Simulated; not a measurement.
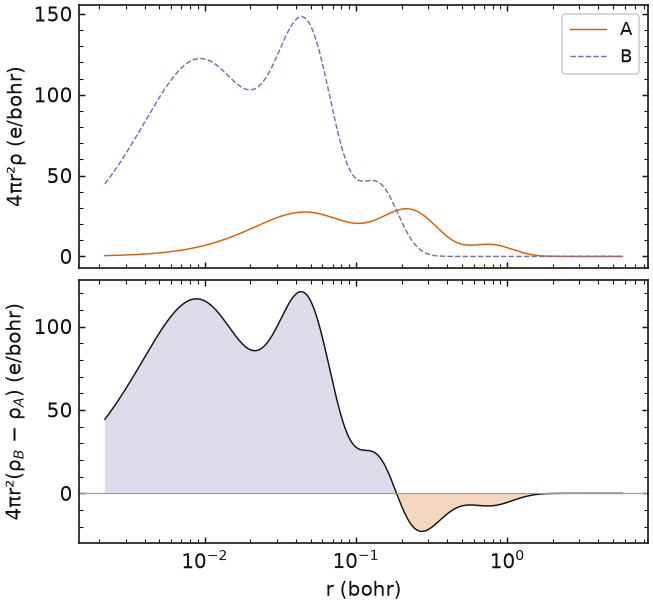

Two nuclei with the same 15 electrons, [Ne] 3s2 3p3, were computed: Fr⁷²⁺; V⁸⁺. All numbers are computed, not measured: scalar-relativistic Kohn-Sham, r2SCAN, spin-unpolarised, spherical densities, finite nucleus (the in-house radial solver).

The plot shows both radial densities and the radial density of run B less that of run A; on the logarithmic r axis, areas aren't charges.

**Assign A and B and describe the change of the density.**

A is V⁸⁺; B is Fr⁷²⁺. B holds 9.7 electrons more than A where the difference is positive (most at r = 0.043 bohr) and 9.7 electrons fewer where it is negative (most at r = 0.27 bohr), with no net change. The larger nuclear charge draws every shell in.

Two timed runs behind this took 0.05 s of wall time each, on one thread (processor not recorded).
